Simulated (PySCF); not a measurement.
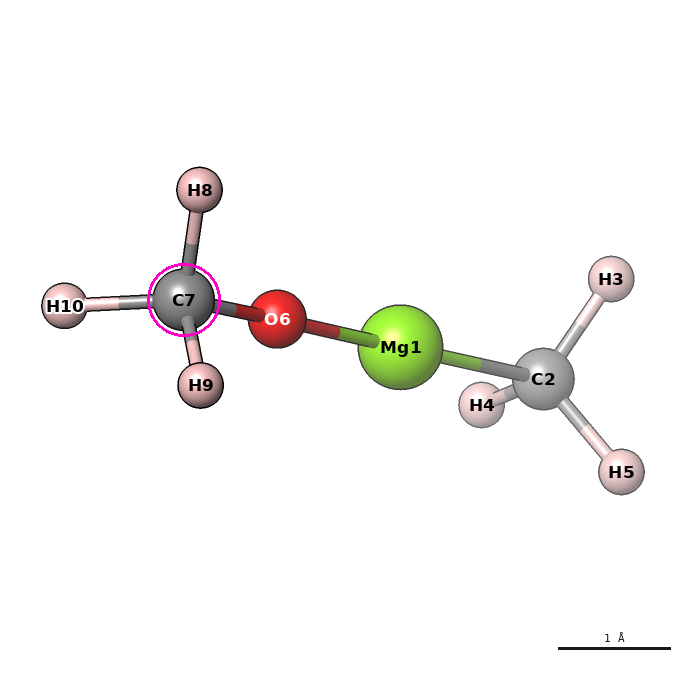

Orthographic view. Distant atoms are faded towards the background colour. The geometry was computed by an optimisation with PBE0-D3(BJ)/def2-SVP. No frequency run is at hand to confirm it as a minimum.

Question: Name the neighbours of the circled atom.

Answer: The circled atom is C7; it is bonded to O6, H8, H9, H10.

Question: Of O6 and C7, which is nearer the viewer?

Answer: C7; the bond to O6 points away from the viewer, so it looks shorter than its 1.37 Å.

Question: Which atom is farthest from the viewer?

Answer: H4, 3.0 Å behind the mean position.

Question: What is the shortest path along bonds from the circled atom to H4?

Answer: C7–O6–Mg1–C2–H4, 4 bonds; through space the two are 5.73 Å apart.

The PBE0-D3(BJ)/def2-SVP geometry optimisation behind this (10 atoms in its input) took 36 s of wall time on one thread (processor not recorded).
